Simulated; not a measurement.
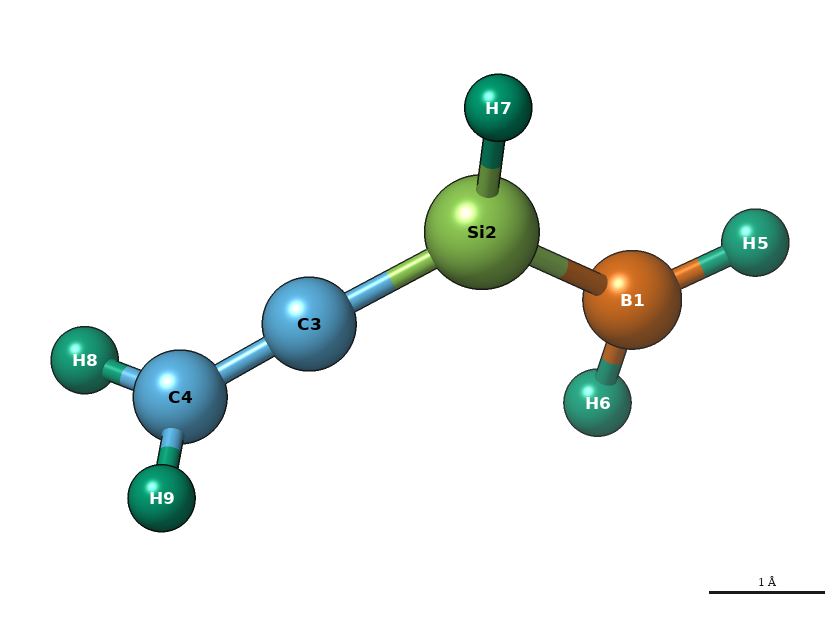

The atoms are numbered. The computed structure is the end point of a PBE0-D4/def2-TZVP optimisation. No frequency run is at hand to confirm it as a minimum.

List the bonds and their lengths.

| bond | length (Å) |
| --- | --- |
| B1–Si2 | 1.947 |
| B1–H5 | 1.194 |
| B1–H6 | 1.193 |
| Si2–C3 | 1.715 |
| Si2–H7 | 1.480 |
| C3–C4 | 1.299 |
| C4–H8 | 1.090 |
| C4–H9 | 1.090 |

The PBE0-D4/def2-TZVP run behind this (9 atoms in its input) took 22 s of wall time on 2 threads of Arm Neoverse V1. The host was shared, so the time is rough. The program was a development build.
